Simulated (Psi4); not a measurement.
# MoNH₂SClO: single-point calculation

- system: MoNH₂SClO, SMILES [NH2][Mo](=[O])(=[S])[Cl]
- method: PBE/def2-TZVPP, RKS, core potentials def2 (Psi4 1.11)

The geometry comes from this level: PBE0-D4/def2-TZVP.

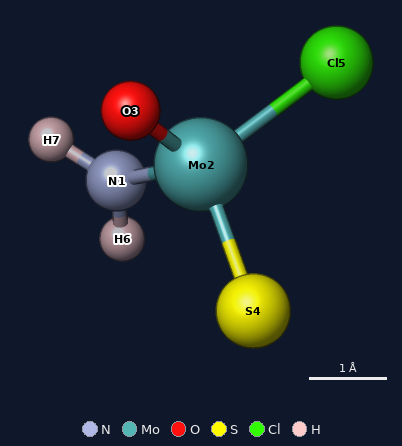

Figure 1. The structure as given in the input (ball-and-stick view, seen at a tilt; atoms are numbered from 1 in the order of the input). Sticks mark near contacts.

Input (clh2monos.py)
```python
import psi4

psi4.set_memory('1600 MB')
psi4.set_num_threads(1)
psi4.set_output_file('output.dat', False)

m = psi4.geometry("""
0 1
N     -0.726200     0.693000     0.651800
Mo     0.482700    -0.414900    -0.319200
O      1.677900    -0.920100     0.726300
S     -0.593600    -2.059200    -1.079200
Cl     1.408100     0.744800    -2.023300
H     -1.719100     0.749200     0.476900
H     -0.468700     1.139200     1.521100
units angstrom
symmetry c1
""")

psi4.set_options({
    'basis': 'def2-TZVPP',
    'reference': 'rks',
    'scf_type': 'df',
})

E, wfn = psi4.energy('PBE', molecule=m, return_wfn=True)
print('E =', round(E, 9))
for k, v in sorted(psi4.core.scalar_variables().items()):
    print(f'{k:45s} {v:18.10f}')
```

Hardware: 1 thread of Intel Xeon (Granite Rapids), 176 GiB of memory available, shared host.

Launch command:
```bash
python clh2monos.py
```

What the program printed
```
Psi4 1.11 release

   => Loading Basis Set <=

    Name: DEF2-TZVPP
    Role: ORBITAL
    Keyword: BASIS

    !!!  WARNING: ECP capability is in beta. Please check occupations closely.  !!!

         ---------------------------------------------------------
                                   SCF
                              RKS Reference
                        1 Threads,   1525 MiB Core
         ---------------------------------------------------------

  ==> Geometry <==

    Molecular point group: c1
    Full point group: C1

    Geometry (in Angstrom), charge = 0, multiplicity = 1:

       Center              X                  Y                   Z               Mass
    ------------   -----------------  -----------------  -----------------  -----------------
         N           -1.193455356398     1.117274447101     1.229622911613    14.003074004430
         MO           0.015444643602     0.009374447101     0.258622911613    97.905404820000
         O            1.210644643602    -0.495825552899     1.304122911613    15.994914619570
         S           -1.060855356398    -1.634925552899    -0.501377088387    31.972071174400
         CL           0.940844643602     1.169074447101    -1.445477088387    34.968852682000
         H           -2.186355356398     1.173474447101     1.054722911613     1.007825032230
         H           -0.935955356398     1.563474447101     2.098922911613     1.007825032230

  Running in c1 symmetry.

  Rotational constants: A =      0.08465  B =      0.05884  C =      0.04862 [cm^-1]
  Rotational constants: A =   2537.87968  B =   1764.09315  C =   1457.66240 [MHz]
  Nuclear repulsion =  330.811154122050482

  Charge       = 0
  Multiplicity = 1
  Electrons    = 64
  Nalpha       = 32
  Nbeta        = 32

  ==> Algorithm <==

  SCF Algorithm Type is DF.
  DIIS enabled.
  MOM disabled.
  Fractional occupation disabled.
  Guess Type is SAD.
  Energy threshold   = 1.00e-06
  Density threshold  = 1.00e-06
  Integral threshold = 1.00e-12

  ==> Primary Basis <==

  Basis Set: DEF2-TZVPP
    Blend: DEF2-TZVPP
    Number of shells: 78
    Number of basis functions: 230
    Number of Cartesian functions: 269
    Spherical Harmonics?: true
    Max angular momentum: 4

  Core potential: DEF2-TZVPP
    Number of shells: 4
    Number of ECP primitives: 14
    Number of ECP core electrons: 28
    Max angular momentum: 3

  ==> DFT Potential <==

   => LibXC <=

    Version 7.1.2

   => Composite Functional: PBE <=

    PBE GGA Exchange-Correlation Functional

    Deriv               =              1
    GGA                 =           TRUE
    Meta                =          FALSE

    Exchange Hybrid     =          FALSE
    MP2 Hybrid          =          FALSE

   => Exchange Functionals <=

    1.0000     XC_GGA_X_PBE

   => Correlation Functionals <=

    1.0000     XC_GGA_C_PBE

   => LibXC Density Thresholds  <==

    XC_GGA_C_PBE:  1.00E-12
    XC_GGA_X_PBE:  1.00E-15

   => Molecular Quadrature <=

    Radial Scheme          =       TREUTLER
    Pruning Scheme         =           NONE
    Nuclear Scheme         =       TREUTLER

    Blocking Scheme        =         OCTREE
    BS radius alpha        =              1
    Pruning alpha          =              1
    Radial Points          =             75
    Spherical Points       =            302
    Total Points           =         151880
    Total Blocks           =           1211
    Max Points             =            256
    Max Functions          =            211
    Weights Tolerance      =       1.00E-15

   => Loading Basis Set <=

    Name: (DEF2-TZVPP AUX)
    Role: JKFIT
    Keyword: DF_BASIS_SCF

  ==> Integral Setup <==

  DFHelper Memory: AOs need 0.275 GiB; user supplied 0.448 GiB.
  SCF_SUBTYPE=INCORE selected. In-core MEM_DF algorithm will be used.
  Using in-core AOs.

  ==> MemDFJK: Density-Fitted J/K Matrices <==

    J tasked:                   Yes
    K tasked:                    No
    wK tasked:                   No
    Memory [MiB]:               458
    Algorithm:                 Core
    Schwarz Cutoff:           1E-12
    Mask sparsity (%):       7.5690
    Fitting Condition:        1E-10

   => Auxiliary Basis Set <=

  Basis Set: (DEF2-TZVPP AUX)
    Blend: DEF2-UNIVERSAL-JKFIT
    Number of shells: 187
    Number of basis functions: 701
    Number of Cartesian functions: 920
    Spherical Harmonics?: true
    Max angular momentum: 6

  Cached 100.0% of DFT collocation blocks in 0.670 [GiB].

  Minimum eigenvalue in the overlap matrix is 8.4602129655E-04.
  Reciprocal condition number of the overlap matrix is 1.2707733112E-04.
    Using symmetric orthogonalization.

  ==> Pre-Iterations <==

  SCF Guess: Superposition of Atomic Densities via on-the-fly atomic UHF (no occupation information).

   -------------------------
    Irrep   Nso     Nmo
   -------------------------
     A        230     230
   -------------------------
    Total     230     230
   -------------------------

  ==> Iterations <==

                           Total Energy        Delta E     RMS |[F,P]|

   @DF-RKS iter SAD: -1056.95714765016419   -1.05696e+03   0.00000e+00
   @DF-RKS iter   1: -1056.39670459378749    5.60443e-01   7.70269e-03 DIIS/ADIIS
   @DF-RKS iter   2: -1043.35444878106159    1.30423e+01   2.21176e-02 DIIS/ADIIS
   @DF-RKS iter   3: -1057.05516998939424   -1.37007e+01   4.72046e-03 DIIS/ADIIS
   @DF-RKS iter   4: -1055.51487740383277    1.54029e+00   9.41647e-03 DIIS/ADIIS
   @DF-RKS iter   5: -1057.58743178936766   -2.07255e+00   1.06035e-03 DIIS/ADIIS
   @DF-RKS iter   6: -1057.55540994109197    3.20218e-02   1.37396e-03 DIIS/ADIIS
   @DF-RKS iter   7: -1057.60247128541937   -4.70613e-02   6.14044e-04 DIIS/ADIIS
   @DF-RKS iter   8: -1057.61096337340882   -8.49209e-03   2.13196e-04 DIIS/ADIIS
   @DF-RKS iter   9: -1057.61181692657624   -8.53553e-04   5.49129e-05 DIIS
   @DF-RKS iter  10: -1057.61189400708986   -7.70805e-05   2.55093e-05 DIIS
   @DF-RKS iter  11: -1057.61191066599076   -1.66589e-05   7.44165e-06 DIIS
   @DF-RKS iter  12: -1057.61191184876202   -1.18277e-06   1.41341e-06 DIIS
   @DF-RKS iter  13: -1057.61191189512556   -4.63635e-08   4.09725e-07 DIIS
  Energy and wave function converged.

  ==> Post-Iterations <==

   Electrons on quadrature grid:
      Ntotal   =   63.9999901420 ; deviation = -9.858e-06

    Orbital Energies [Eh]
    ---------------------

    Doubly Occupied:

       1A   -100.662967     2A    -88.043172     3A    -18.792635
       4A    -14.025613     5A     -9.177878     6A     -7.671184
       7A     -6.996875     8A     -6.993332     9A     -6.992817
      10A     -5.690128    11A     -5.688617    12A     -5.686395
      13A     -2.529617    14A     -1.587139    15A     -1.568932
      16A     -1.565894    17A     -0.851081    18A     -0.805040
      19A     -0.743364    20A     -0.617497    21A     -0.493310
      22A     -0.420511    23A     -0.377739    24A     -0.372821
      25A     -0.360759    26A     -0.347888    27A     -0.330466
      28A     -0.302732    29A     -0.293490    30A     -0.281329
      31A     -0.257841    32A     -0.242851

    Virtual:

      33A     -0.136585    34A     -0.128248    35A     -0.090575
      36A     -0.073678    37A     -0.050741    38A     -0.028374
      39A      0.019132    40A      0.023534    41A      0.033710
      42A      0.078430    43A      0.087766    44A      0.153250
      45A      0.174560    46A      0.185986    47A      0.201606
      48A      0.210182    49A      0.216813    50A      0.236050
      51A      0.252318    52A      0.263128    53A      0.265407
      54A      0.278093    55A      0.283329    56A      0.292013
      57A      0.319021    58A      0.330072    59A      0.339058
      60A      0.349185    61A      0.364746    62A      0.374872
      63A      0.392742    64A      0.412591    65A      0.423776
      66A      0.426830    67A      0.434445    68A      0.452603
      69A      0.471888    70A      0.496303    71A      0.508713
      72A      0.517220    73A      0.540333    74A      0.578133
      75A      0.593633    76A      0.598529    77A      0.641146
      78A      0.738204    79A      0.787970    80A      0.799177
      81A      0.821018    82A      0.850902    83A      0.877874
      84A      0.896021    85A      0.920252    86A      0.934397
      87A      0.949149    88A      0.964015    89A      0.995616
      90A      1.003967    91A      1.078775    92A      1.092023
      93A      1.117551    94A      1.134302    95A      1.179246
      96A      1.204403    97A      1.233376    98A      1.261804
      99A      1.295670   100A      1.358829   101A      1.375873
     102A      1.405509   103A      1.410084   104A      1.415721
     105A      1.436732   106A      1.459213   107A      1.481403
     108A      1.502644   109A      1.547594   110A      1.559790
     111A      1.570784   112A      1.579680   113A      1.586314
     114A      1.615979   115A      1.630590   116A      1.668892
     117A      1.692693   118A      1.713053   119A      1.723279
     120A      1.738984   121A      1.761057   122A      1.777201
     123A      1.784622   124A      1.804906   125A      1.823068
     126A      1.865941   127A      1.895438   128A      1.933411
     129A      1.977628   130A      1.991943   131A      1.999343
     132A      2.021598   133A      2.035430   134A      2.040617
     135A      2.045597   136A      2.059677   137A      2.112202
     138A      2.156656   139A      2.162952   140A      2.166870
     141A      2.193266   142A      2.225734   143A      2.269932
     144A      2.377995   145A      2.415713   146A      2.437617
     147A      2.456274   148A      2.479496   149A      2.492698
     150A      2.521964   151A      2.573912   152A      2.647465
     153A      2.683776   154A      2.705873   155A      2.757455
     156A      2.779004   157A      2.834195   158A      2.848792
     159A      2.884112   160A      2.902033   161A      2.954571
     162A      3.004193   163A      3.033292   164A      3.093122
     165A      3.110674   166A      3.172655   167A      3.179242
     168A      3.217263   169A      3.250899   170A      3.419466
     171A      3.457892   172A      3.511937   173A      3.560817
     174A      3.630340   175A      3.761889   176A      3.830134
     177A      3.841147   178A      3.934385   179A      4.078007
     180A      4.139011   181A      4.269893   182A      4.337713
     183A      4.370822   184A      4.450067   185A      4.561229
     186A      4.661287   187A      4.717970   188A      4.924152
     189A      4.989459   190A      4.997169   191A      5.135384
     192A      5.149577   193A      5.307227   194A      5.356748
     195A      5.394222   196A      5.424304   197A      5.467794
     198A      5.529022   199A      5.568698   200A      5.771942
     201A      5.926065   202A      6.149424   203A      6.165332
     204A      6.318576   205A      6.327290   206A      6.565240
     207A      6.569134   208A      6.581365   209A      6.626105
     210A      6.674273   211A      6.712884   212A      6.751349
     213A      6.922437   214A      7.897924   215A      7.901505
     216A      8.002128   217A      8.006260   218A      8.030515
     219A      8.712105   220A      8.714812   221A      9.088057
     222A     10.535249   223A     10.537526   224A     10.832385
     225A     18.469200   226A     24.749475   227A     24.946973
     228A     32.113654   229A     43.395267   230A     85.665549

    Final Occupation by Irrep:
              A
    DOCC [    32 ]
    NA   [    32 ]
    NB   [    32 ]

  @DF-RKS Final Energy: -1057.61191189512556

   => Energetics <=

    Nuclear Repulsion Energy =            330.8111541220504819
    One-Electron Energy =               -2140.3942576201197880
    Two-Electron Energy =                 829.5358734498455533
    DFT Exchange-Correlation Energy =     -77.5646818469019337
    Empirical Dispersion Energy =           0.0000000000000000
    VV10 Nonlocal Energy =                  0.0000000000000000
    Total Energy =                      -1057.6119118951255587

Computation Completed

Properties will be evaluated at   0.000000,   0.000000,   0.000000 [a0]

Properties computed using the SCF density matrix

 Multipole Moments:

 ------------------------------------------------------------------------------------
     Multipole            Electronic (a.u.)      Nuclear  (a.u.)        Total (a.u.)
 ------------------------------------------------------------------------------------

 L = 1.  Multiply by 2.5417464519 to convert [e a0] to [Debye]
 Dipole X            :          3.9350759           -4.8271973           -0.8921214
 Dipole Y            :          0.0597580            0.8276332            0.8873912
 Dipole Z            :         13.4992894          -12.8131626            0.6861268
 Magnitude           :                                                    1.4332179

 ------------------------------------------------------------------------------------

	total time  =         11 seconds =       0.18 minutes
```

Standard output
```
E = -1057.611911895
CURRENT ENERGY                                  -1057.6119118951
CURRENT REFERENCE ENERGY                        -1057.6119118951
DD SOLVATION ENERGY                                 0.0000000000
DFT FUNCTIONAL TOTAL ENERGY                     -1057.6119118951
DFT TOTAL ENERGY                                -1057.6119118951
DFT VV10 ENERGY                                     0.0000000000
DFT XC ENERGY                                     -77.5646818469
GRID ELECTRONS ALPHA                               31.9999950710
GRID ELECTRONS BETA                                31.9999950710
GRID ELECTRONS TOTAL                               63.9999901420
NUCLEAR REPULSION ENERGY                          330.8111541221
ONE-ELECTRON ENERGY                             -2140.3942576201
PCM POLARIZATION ENERGY                             0.0000000000
PE ENERGY                                           0.0000000000
SCF ITERATION ENERGY                            -1057.6119118951
SCF ITERATIONS                                     13.0000000000
SCF TOTAL ENERGY                                -1057.6119118951
TWO-ELECTRON ENERGY                               829.5358734498
XC GRID RADIAL POINTS                              75.0000000000
XC GRID SPHERICAL POINTS                          302.0000000000
XC GRID TOTAL POINTS                           151880.0000000000
```

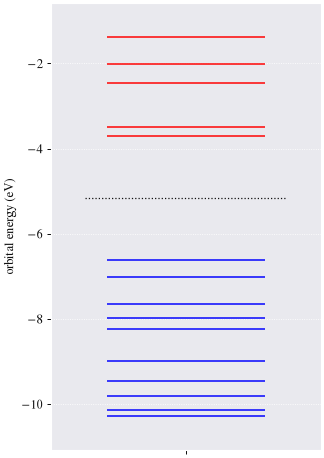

Figure 2. Orbital energies near the frontier; the dotted line parts filled from empty levels, and levels within 0.02 eV of each other stand side by side. Highest filled −6.61 eV, lowest empty −3.72 eV, 2.89 eV apart.

Key numbers

```tsv
quantity	value
outcome	converged
total energy	−1057.611912 hartree
basis functions	230
HOMO	−6.61 eV
LUMO	−3.72 eV
dipole moment	3.64 D
wall time	12 s
peak memory	1.2 GiB
```
